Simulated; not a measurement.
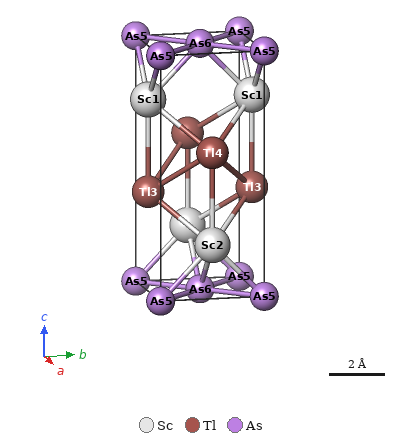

Fig. 1: The input geometry (ball-and-stick view of the cell of the calculation, seen slightly off an axis; atoms are numbered from 1 in the order of the input). An atom can appear more than once, as a periodic image.

## Geometry relaxation of ScTlAs (part 1 of 2)

System: ScTlAs (P4/nmm, 6 atoms in the cell).
Method: DFT, PBE, plane waves, PAW, no spin polarisation.

The structure was made by swapping elements on the sites of another compound; it need not be a known phase. The run did not end well. Figures and captions count atoms from 1; the log counts them from 0 in places.

**Log**
```
Warning: relax: with tetrahedron occupations the Hellmann–Feynman forces and the energy need not agree along the walk (scf.occupations.method in the input reference, under Limitations); prefer a smearing scheme for the relaxation and re-run the relaxed geometry with tetrahedron occupations for the final energies/DOS
Warning: output.forces, output.stress, relax.cell or npt_langevin: where a Kohn–Sham band that disperses or a degenerate level is filled in part under the method tetrahedron, the forces or the stress that this run publishes need not agree with its energy (scf.occupations.method in the input reference, under Limitations); prefer a smearing scheme for the forces or the stress
Engine: dft, aarch64-unknown-linux-gnu
Pseudopotentials: kind: paw
Pseudopotential: Sc, paw, valence charge 11, recommended cutoff 420 eV (normal), Sc.paw
Pseudopotential: Tl, paw, valence charge 13, recommended cutoff 420 eV (normal), Tl.paw
Pseudopotential: As, paw, valence charge 15, recommended cutoff 420 eV (normal), As.paw
Functional definition: PBE
  parameter kappa = 0.804
  parameter beta = 0.06672455060314922
  exchange = pbe_x(kappa = kappa, mu = beta*pi^2/3)
  correlation = pbe_c(beta = beta)
Crystal: 6 atoms, lattice volume = 138.542 Å³
Basis set: ecut = 420 eV, 2719 PW (Γ), exchange–correlation on 54×54×128 points (8 copies of the dense FFT grid, shifted against one another)
Bands: 47, of which v1, the nominal top of the filled ones, is band 39 counted from 1 (38 counted from 0)
Symmetry: 16 space group operations
Space group: P4/nmm (ITA 129), of the structure as read, at distance tolerance 5.2e-5 Å
k-points: 30 of 400
Non-local potential: Sc, projectors of the file, l = 0: 3, l = 1: 2, l = 2: 3, l = 3: 1
Non-local potential: Tl, projectors of the file, l = 0: 2, l = 1: 2, l = 2: 2, l = 3: 1
Non-local potential: As, projectors of the file, l = 0: 2, l = 1: 2, l = 2: 3, l = 3: 1
PAW form: soft (Blöchl's): semilocal exchange-correlation on the pseudo side does not see the compensation charge
PAW one-centre angular grid: Sc, 590 points (default); XC on 64 Gauss nodes
PAW one-centre angular grid: Tl, 590 points (default); XC on 64 Gauss nodes
PAW one-centre angular grid: As, 590 points (default); XC on 64 Gauss nodes
Initial density: superposition of atomic densities (neutral atoms: chi_scale 0, normalization atom), corrected by the library's trained network
Initial wavefunctions: pseudopotential atomic-orbital guess
Functional: x = pbe(κ = 0.804, μ = 0.2195149727645171), c = pbe(β = 0.06672455060314922)
SCF iter   1: F=—  HF=-36874.793701 eV  |F-HF|=—  |Δ(HF+E_count)|=         —  Δρ=3.66e-3  dr2=8.97e-2  ethr=1.77e-3  ⟨swp⟩=6.2  Hψ=5397  notcnv=0
preconditioner: auto → Kerker (q_TF=auto, 2.479 Å⁻¹)  [metal: no gap  n_scr=38 (ndim 8)  ℏωp=20.4 eV  f_vac=0.000]
SCF iter   2: F=—  HF=-36874.785488 eV  |F-HF|=—  |Δ(HF+E_count)|=   8.21e-3  Δρ=1.84e-3  dr2=3.46e-2  ethr=1.15e-4  ⟨swp⟩=2.0  Hψ=1798  notcnv=0  defer=64
SCF iter   3: F=—  HF=-36874.783888 eV  |F-HF|=—  |Δ(HF+E_count)|=   1.60e-3  Δρ=7.58e-4  dr2=5.35e-3  ethr=4.44e-5  ⟨swp⟩=2.0  Hψ=1560  notcnv=0  defer=64
SCF iter   4: F=—  HF=-36874.783511 eV  |F-HF|=—  |Δ(HF+E_count)|=   3.76e-4  Δρ=3.27e-4  dr2=3.50e-4  ethr=6.86e-6  ⟨swp⟩=2.2  Hψ=1704  notcnv=0  defer=64
SCF iter   5: F=—  HF=-36874.783506 eV  |F-HF|=—  |Δ(HF+E_count)|=   5.23e-6  Δρ=1.42e-4  dr2=7.30e-5  ethr=4.49e-7  ⟨swp⟩=2.0  Hψ=2616  notcnv=0  defer=64
SCF iter   6: F=—  HF=-36874.783497 eV  |F-HF|=—  |Δ(HF+E_count)|=   9.47e-6  Δρ=5.81e-5  dr2=6.24e-6  ethr=9.36e-8  ⟨swp⟩=2.0  Hψ=2626  notcnv=0  defer=64
SCF iter   7: F=—  HF=-36874.783500 eV  |F-HF|=—  |Δ(HF+E_count)|=   3.52e-6  Δρ=1.66e-5  dr2=5.39e-7  ethr=8.00e-9  ⟨swp⟩=2.1  Hψ=2199  notcnv=0  defer=64
SCF iter   8: F=—  HF=-36874.783501 eV  |F-HF|=—  |Δ(HF+E_count)|=   1.10e-6  Δρ=5.05e-6  dr2=3.70e-8  ethr=6.92e-10  ⟨swp⟩=2.3  Hψ=2150  notcnv=0  defer=64
SCF iter   9: F=—  HF=-36874.783502 eV  |F-HF|=—  |Δ(HF+E_count)|=   5.24e-7  Δρ=1.34e-6  dr2=3.26e-9  ethr=4.74e-11  ⟨swp⟩=2.2  Hψ=2148  notcnv=0  defer=64
SCF iter  10: F=—  HF=-36874.783502 eV  |F-HF|=—  |Δ(HF+E_count)|=   7.62e-8  Δρ=4.04e-7  dr2=2.20e-10  ethr=4.17e-12  ⟨swp⟩=2.4  Hψ=2380  notcnv=0  defer=64
SCF iter  11: F=-36874.783502 eV  HF=-36874.783502 eV  |F-HF|=0.00e0  |Δ(HF+E_count)|=   4.07e-9  Δρ=1.26e-7  dr2=2.28e-11  ethr=1.00e-12  ⟨swp⟩=4.0  Hψ=4868  notcnv=0
SCF 1 converged in 11 iterations: F = -36874.783502 eV  dr2 = 2.28e-11
  greatest PAW one-centre occupation: 0.999 electrons in one spin orbital (limit 2), on the As atom at site 5 (counted from 0), in its partial waves of l = 2
relax step   1: F+E_penalty+E_count = -36874.78350182 eV  Δ(F+E_penalty+E_count) = +0.000e0 eV  max|allowed force component| = 1.209e-1 eV/Å  Δτ_max = 0.0000 Å  P = +0.104 GPa  Ω = 138.542 Å³  (11 SCF iters, accepted)
Crystal: 6 atoms, lattice volume = 139.150 Å³
Basis set: ecut = 420 eV, 2743 PW (Γ), exchange–correlation on 54×54×128 points (8 copies of the dense FFT grid, shifted against one another)
Initial density: handed on by an earlier stage of this run
Initial wavefunctions: those handed on with the density
iter 1 solved again at ethr=8.10e-5 eV; its pass at ethr=3.10e-3 eV (dr2=6.31e-2 eV) is discarded
SCF iter   1: F=—  HF=-36874.792909 eV  |F-HF|=—  |Δ(HF+E_count)|=         —  Δρ=1.99e-3  dr2=6.31e-2  ethr=8.10e-5  ⟨swp⟩=2.0  Hψ=5150  notcnv=0
preconditioner: auto → Kerker (q_TF=auto, 2.477 Å⁻¹)  [metal: no gap  n_scr=38 (ndim 8)  ℏωp=20.4 eV  f_vac=0.000]
SCF iter   2: F=—  HF=-36874.788841 eV  |F-HF|=—  |Δ(HF+E_count)|=   4.07e-3  Δρ=1.23e-3  dr2=2.95e-2  ethr=8.09e-5  ⟨swp⟩=1.0  Hψ=1410  notcnv=0
SCF iter   3: F=—  HF=-36874.783497 eV  |F-HF|=—  |Δ(HF+E_count)|=   5.34e-3  Δρ=3.86e-4  dr2=9.18e-4  ethr=3.78e-5  ⟨swp⟩=2.5  Hψ=1767  notcnv=0
SCF iter   4: F=—  HF=-36874.783106 eV  |F-HF|=—  |Δ(HF+E_count)|=   3.91e-4  Δρ=2.55e-4  dr2=1.40e-4  ethr=1.18e-6  ⟨swp⟩=3.3  Hψ=2890  notcnv=0
SCF iter   5: F=—  HF=-36874.783053 eV  |F-HF|=—  |Δ(HF+E_count)|=   5.26e-5  Δρ=6.96e-5  dr2=2.35e-5  ethr=1.80e-7  ⟨swp⟩=2.2  Hψ=2234  notcnv=0
SCF iter   6: F=—  HF=-36874.783136 eV  |F-HF|=—  |Δ(HF+E_count)|=   8.30e-5  Δρ=3.08e-5  dr2=3.06e-6  ethr=3.01e-8  ⟨swp⟩=2.8  Hψ=1927  notcnv=0
SCF iter   7: F=—  HF=-36874.783150 eV  |F-HF|=—  |Δ(HF+E_count)|=   1.34e-5  Δρ=9.49e-6  dr2=2.11e-7  ethr=3.93e-9  ⟨swp⟩=2.5  Hψ=1844  notcnv=0
SCF iter   8: F=—  HF=-36874.783032 eV  |F-HF|=—  |Δ(HF+E_count)|=   1.17e-4  Δρ=2.04e-5  dr2=3.99e-6  ethr=2.70e-10  ⟨swp⟩=2.8  Hψ=2259  notcnv=0
SCF iter   9: F=—  HF=-36874.783145 eV  |F-HF|=—  |Δ(HF+E_count)|=   1.13e-4  Δρ=7.92e-6  dr2=4.23e-7  ethr=2.70e-10  ⟨swp⟩=3.3  Hψ=2140  notcnv=0
SCF iter  10: F=—  HF=-36874.783146 eV  |F-HF|=—  |Δ(HF+E_count)|=   1.10e-6  Δρ=5.64e-6  dr2=2.89e-7  ethr=2.70e-10  ⟨swp⟩=2.0  Hψ=1621  notcnv=0
SCF iter  11: F=—  HF=-36874.783147 eV  |F-HF|=—  |Δ(HF+E_count)|=   1.18e-6  Δρ=4.21e-6  dr2=1.65e-7  ethr=2.70e-10  ⟨swp⟩=1.8  Hψ=1456  notcnv=0
SCF iter  12: F=—  HF=-36874.783149 eV  |F-HF|=—  |Δ(HF+E_count)|=   1.42e-6  Δρ=2.57e-6  dr2=6.46e-8  ethr=2.12e-10  ⟨swp⟩=2.0  Hψ=1616  notcnv=0
SCF iter  13: F=—  HF=-36874.783030 eV  |F-HF|=—  |Δ(HF+E_count)|=   1.18e-4  Δρ=1.81e-5  dr2=3.23e-6  ethr=8.28e-11  ⟨swp⟩=2.2  Hψ=1735  notcnv=0  recentre
SCF iter  14: F=—  HF=-36874.783149 eV  |F-HF|=—  |Δ(HF+E_count)|=   1.19e-4  Δρ=1.99e-6  dr2=3.78e-8  ethr=8.28e-11  ⟨swp⟩=2.0  Hψ=1645  notcnv=0
SCF iter  15: F=—  HF=-36874.783031 eV  |F-HF|=—  |Δ(HF+E_count)|=   1.19e-4  Δρ=1.84e-5  dr2=3.32e-6  ethr=4.85e-11  ⟨swp⟩=2.1  Hψ=1744  notcnv=0  recentre
SCF iter  16: F=—  HF=-36874.783030 eV  |F-HF|=—  |Δ(HF+E_count)|=   2.01e-7  Δρ=1.82e-5  dr2=3.24e-6  ethr=4.85e-11  ⟨swp⟩=1.0  Hψ=1410  notcnv=0
SCF iter  17: F=—  HF=-36874.783149 eV  |F-HF|=—  |Δ(HF+E_count)|=   1.18e-4  Δρ=2.39e-6  dr2=5.67e-8  ethr=4.85e-11  ⟨swp⟩=2.2  Hψ=1755  notcnv=0
SCF iter  18: F=—  HF=-36874.783149 eV  |F-HF|=—  |Δ(HF+E_count)|=   7.23e-7  Δρ=1.61e-6  dr2=2.51e-8  ethr=4.85e-11  ⟨swp⟩=2.0  Hψ=1569  notcnv=0
SCF iter  19: F=—  HF=-36874.783150 eV  |F-HF|=—  |Δ(HF+E_count)|=   1.55e-7  Δρ=1.45e-6  dr2=2.00e-8  ethr=3.22e-11  ⟨swp⟩=1.0  Hψ=1410  notcnv=0
SCF iter  20: F=—  HF=-36874.783150 eV  |F-HF|=—  |Δ(HF+E_count)|=   5.25e-9  Δρ=1.45e-6  dr2=2.01e-8  ethr=2.57e-11  ⟨swp⟩=1.0  Hψ=1410  notcnv=0
SCF iter  21: F=—  HF=-36874.783150 eV  |F-HF|=—  |Δ(HF+E_count)|=   5.15e-7  Δρ=8.69e-7  dr2=7.09e-9  ethr=2.57e-11  ⟨swp⟩=2.0  Hψ=1570  notcnv=0
SCF iter  22: F=—  HF=-36874.783030 eV  |F-HF|=—  |Δ(HF+E_count)|=   1.20e-4  Δρ=1.82e-5  dr2=3.25e-6  ethr=9.09e-12  ⟨swp⟩=1.0  Hψ=1410  notcnv=0  recentre
SCF iter  23: F=—  HF=-36874.783150 eV  |F-HF|=—  |Δ(HF+E_count)|=   1.20e-4  Δρ=7.51e-7  dr2=5.20e-9  ethr=9.09e-12  ⟨swp⟩=1.0  Hψ=1410  notcnv=0
SCF iter  24: F=—  HF=-36874.783031 eV  |F-HF|=—  |Δ(HF+E_count)|=   1.20e-4  Δρ=1.85e-5  dr2=3.34e-6  ethr=6.67e-12  ⟨swp⟩=1.9  Hψ=1473  notcnv=0  recentre
SCF iter  25: F=—  HF=-36874.783031 eV  |F-HF|=—  |Δ(HF+E_count)|=  1.67e-10  Δρ=1.85e-5  dr2=3.34e-6  ethr=6.67e-12  ⟨swp⟩=1.0  Hψ=1410  notcnv=0
SCF iter  26: F=—  HF=-36874.783148 eV  |F-HF|=—  |Δ(HF+E_count)|=   1.17e-4  Δρ=3.66e-6  dr2=1.33e-7  ethr=6.67e-12  ⟨swp⟩=4.2  Hψ=3145  notcnv=0
SCF iter  27: F=—  HF=-36874.783149 eV  |F-HF|=—  |Δ(HF+E_count)|=   1.79e-6  Δρ=1.67e-6  dr2=2.74e-8  ethr=6.67e-12  ⟨swp⟩=3.6  Hψ=2708  notcnv=0
SCF iter  28: F=—  HF=-36874.783150 eV  |F-HF|=—  |Δ(HF+E_count)|=   5.79e-7  Δρ=1.04e-6  dr2=1.02e-8  ethr=6.67e-12  ⟨swp⟩=2.4  Hψ=1769  notcnv=0
SCF iter  29: F=—  HF=-36874.783150 eV  |F-HF|=—  |Δ(HF+E_count)|=   2.47e-7  Δρ=7.65e-7  dr2=5.40e-9  ethr=6.67e-12  ⟨swp⟩=2.0  Hψ=1502  notcnv=0
SCF iter  30: F=—  HF=-36874.783031 eV  |F-HF|=—  |Δ(HF+E_count)|=   1.19e-4  Δρ=1.87e-5  dr2=3.41e-6  ethr=6.67e-12  ⟨swp⟩=2.1  Hψ=1733  notcnv=0  recentre
SCF iter  31: F=—  HF=-36874.783030 eV  |F-HF|=—  |Δ(HF+E_count)|=   4.14e-7  Δρ=1.82e-5  dr2=3.25e-6  ethr=6.67e-12  ⟨swp⟩=2.0  Hψ=1723  notcnv=0
SCF iter  32: F=—  HF=-36874.783146 eV  |F-HF|=—  |Δ(HF+E_count)|=   1.16e-4  Δρ=4.96e-6  dr2=2.49e-7  ethr=6.67e-12  ⟨swp⟩=4.4  Hψ=3274  notcnv=0
SCF iter  33: F=—  HF=-36874.783149 eV  |F-HF|=—  |Δ(HF+E_count)|=   2.47e-6  Δρ=2.25e-6  dr2=4.99e-8  ethr=6.67e-12  ⟨swp⟩=4.0  Hψ=3099  notcnv=0
SCF iter  34: F=—  HF=-36874.783150 eV  |F-HF|=—  |Δ(HF+E_count)|=   1.28e-6  Δρ=8.53e-7  dr2=6.77e-9  ethr=6.67e-12  ⟨swp⟩=3.4  Hψ=2120  notcnv=0
SCF iter  35: F=—  HF=-36874.783031 eV  |F-HF|=—  |Δ(HF+E_count)|=   1.20e-4  Δρ=1.84e-5  dr2=3.30e-6  ethr=6.67e-12  ⟨swp⟩=2.0  Hψ=1519  notcnv=0  recentre
SCF iter  36: F=—  HF=-36874.783030 eV  |F-HF|=—  |Δ(HF+E_count)|=   8.29e-8  Δρ=1.83e-5  dr2=3.27e-6  ethr=6.67e-12  ⟨swp⟩=1.0  Hψ=1410  notcnv=0
SCF iter  37: F=—  HF=-36874.783147 eV  |F-HF|=—  |Δ(HF+E_count)|=   1.16e-4  Δρ=4.55e-6  dr2=2.08e-7  ethr=6.67e-12  ⟨swp⟩=4.3  Hψ=3235  notcnv=0
SCF iter  38: F=—  HF=-36874.783149 eV  |F-HF|=—  |Δ(HF+E_count)|=   1.97e-6  Δρ=2.37e-6  dr2=5.56e-8  ethr=6.67e-12  ⟨swp⟩=3.7  Hψ=3058  notcnv=0
SCF iter  39: F=—  HF=-36874.783150 eV  |F-HF|=—  |Δ(HF+E_count)|=   1.09e-6  Δρ=1.17e-6  dr2=1.32e-8  ethr=6.67e-12  ⟨swp⟩=3.2  Hψ=2095  notcnv=0
SCF iter  40: F=—  HF=-36874.783031 eV  |F-HF|=—  |Δ(HF+E_count)|=   1.19e-4  Δρ=1.84e-5  dr2=3.32e-6  ethr=6.67e-12  ⟨swp⟩=2.4  Hψ=1763  notcnv=0  recentre
SCF iter  41: F=—  HF=-36874.783030 eV  |F-HF|=—  |Δ(HF+E_count)|=   1.23e-7  Δρ=1.83e-5  dr2=3.27e-6  ethr=6.67e-12  ⟨swp⟩=1.0  Hψ=1410  notcnv=0
SCF iter  42: F=—  HF=-36874.783149 eV  |F-HF|=—  |Δ(HF+E_count)|=   1.18e-4  Δρ=2.65e-6  dr2=6.96e-8  ethr=6.67e-12  ⟨swp⟩=3.5  Hψ=2733  notcnv=0
SCF iter  43: F=—  HF=-36874.783150 eV  |F-HF|=—  |Δ(HF+E_count)|=   1.24e-6  Δρ=1.29e-6  dr2=1.60e-8  ethr=6.67e-12  ⟨swp⟩=3.3  Hψ=2118  notcnv=0
SCF iter  44: F=—  HF=-36874.783150 eV  |F-HF|=—  |Δ(HF+E_count)|=   3.36e-7  Δρ=9.23e-7  dr2=7.94e-9  ethr=6.67e-12  ⟨swp⟩=2.0  Hψ=1700  notcnv=0
SCF iter  45: F=—  HF=-36874.783031 eV  |F-HF|=—  |Δ(HF+E_count)|=   1.20e-4  Δρ=1.84e-5  dr2=3.30e-6  ethr=6.67e-12  ⟨swp⟩=2.0  Hψ=1653  notcnv=0  recentre
SCF iter  46: F=—  HF=-36874.783030 eV  |F-HF|=—  |Δ(HF+E_count)|=   1.18e-7  Δρ=1.82e-5  dr2=3.25e-6  ethr=6.67e-12  ⟨swp⟩=1.0  Hψ=1410  notcnv=0
SCF iter  47: F=—  HF=-36874.783147 eV  |F-HF|=—  |Δ(HF+E_count)|=   1.17e-4  Δρ=4.26e-6  dr2=1.83e-7  ethr=6.67e-12  ⟨swp⟩=4.2  Hψ=3188  notcnv=0
SCF iter  48: F=—  HF=-36874.783149 eV  |F-HF|=—  |Δ(HF+E_count)|=   2.10e-6  Δρ=1.95e-6  dr2=3.74e-8  ethr=6.67e-12  ⟨swp⟩=3.8  Hψ=2951  notcnv=0
SCF iter  49: F=—  HF=-36874.783150 eV  |F-HF|=—  |Δ(HF+E_count)|=   9.01e-7  Δρ=9.68e-7  dr2=8.81e-9  ethr=6.67e-12  ⟨swp⟩=3.2  Hψ=2021  notcnv=0
SCF iter  50: F=—  HF=-36874.783031 eV  |F-HF|=—  |Δ(HF+E_count)|=   1.19e-4  Δρ=1.86e-5  dr2=3.38e-6  ethr=6.67e-12  ⟨swp⟩=2.2  Hψ=1755  notcnv=0  recentre
SCF iter  51: F=—  HF=-36874.783030 eV  |F-HF|=—  |Δ(HF+E_count)|=   3.17e-7  Δρ=1.83e-5  dr2=3.26e-6  ethr=6.67e-12  ⟨swp⟩=2.0  Hψ=1650  notcnv=0
SCF iter  52: F=—  HF=-36874.783144 eV  |F-HF|=—  |Δ(HF+E_count)|=   1.14e-4  Δρ=7.46e-6  dr2=5.66e-7  ethr=6.67e-12  ⟨swp⟩=4.4  Hψ=3413  notcnv=0
SCF iter  53: F=—  HF=-36874.783148 eV  |F-HF|=—  |Δ(HF+E_count)|=   3.53e-6  Δρ=3.56e-6  dr2=1.27e-7  ethr=6.67e-12  ⟨swp⟩=4.3  Hψ=3237  notcnv=0
SCF iter  54: F=—  HF=-36874.783149 eV  |F-HF|=—  |Δ(HF+E_count)|=   1.74e-6  Δρ=1.64e-6  dr2=2.65e-8  ethr=6.67e-12  ⟨swp⟩=3.6  Hψ=2614  notcnv=0
SCF iter  55: F=—  HF=-36874.783031 eV  |F-HF|=—  |Δ(HF+E_count)|=   1.19e-4  Δρ=1.83e-5  dr2=3.28e-6  ethr=6.67e-12  ⟨swp⟩=3.2  Hψ=2043  notcnv=0  recentre
SCF iter  56: F=—  HF=-36874.783150 eV  |F-HF|=—  |Δ(HF+E_count)|=   1.20e-4  Δρ=8.16e-7  dr2=6.12e-9  ethr=6.67e-12  ⟨swp⟩=1.0  Hψ=1410  notcnv=0
SCF iter  57: F=—  HF=-36874.783030 eV  |F-HF|=—  |Δ(HF+E_count)|=   1.20e-4  Δρ=1.83e-5  dr2=3.27e-6  ethr=6.67e-12  ⟨swp⟩=1.0  Hψ=1410  notcnv=0  recentre
SCF iter  58: F=—  HF=-36874.783030 eV  |F-HF|=—  |Δ(HF+E_count)|=   6.04e-9  Δρ=1.83e-5  dr2=3.27e-6  ethr=6.67e-12  ⟨swp⟩=1.0  Hψ=1410  notcnv=0
SCF iter  59: F=—  HF=-36874.783148 eV  |F-HF|=—  |Δ(HF+E_count)|=   1.18e-4  Δρ=2.76e-6  dr2=7.54e-8  ethr=6.67e-12  ⟨swp⟩=3.7  Hψ=2722  notcnv=0
SCF iter  60: F=—  HF=-36874.783150 eV  |F-HF|=—  |Δ(HF+E_count)|=   1.12e-6  Δρ=1.53e-6  dr2=2.28e-8  ethr=6.67e-12  ⟨swp⟩=3.3  Hψ=2104  notcnv=0
SCF iter  61: F=—  HF=-36874.783150 eV  |F-HF|=—  |Δ(HF+E_count)|=   4.63e-7  Δρ=1.02e-6  dr2=9.88e-9  ethr=6.67e-12  ⟨swp⟩=2.1  Hψ=1737  notcnv=0
SCF iter  62: F=—  HF=-36874.783150 eV  |F-HF|=—  |Δ(HF+E_count)|=   2.05e-7  Δρ=7.99e-7  dr2=5.87e-9  ethr=6.67e-12  ⟨swp⟩=1.3  Hψ=1426  notcnv=0
SCF iter  63: F=—  HF=-36874.783031 eV  |F-HF|=—  |Δ(HF+E_count)|=   1.20e-4  Δρ=1.84e-5  dr2=3.32e-6  ethr=6.67e-12  ⟨swp⟩=2.0  Hψ=1523  notcnv=0  recentre
SCF iter  64: F=—  HF=-36874.783031 eV  |F-HF|=—  |Δ(HF+E_count)|=   1.03e-7  Δρ=1.83e-5  dr2=3.28e-6  ethr=6.67e-12  ⟨swp⟩=1.0  Hψ=1410  notcnv=0
SCF iter  65: F=—  HF=-36874.783146 eV  |F-HF|=—  |Δ(HF+E_count)|=   1.16e-4  Δρ=5.02e-6  dr2=2.53e-7  ethr=6.67e-12  ⟨swp⟩=4.4  Hψ=3282  notcnv=0
```

The run behind this (6 atoms in its input) lasted 2.1 min of wall time on one thread of Arm Neoverse V1, with a peak memory of 0.46 GiB. Launch command: `dft run input.yaml --threads 1 --pin off --max-ram 2560MiB --backend cpu --events-out ev --progress --plain --runs-dir out`. The host was shared, so the time is rough. The program was a development build.
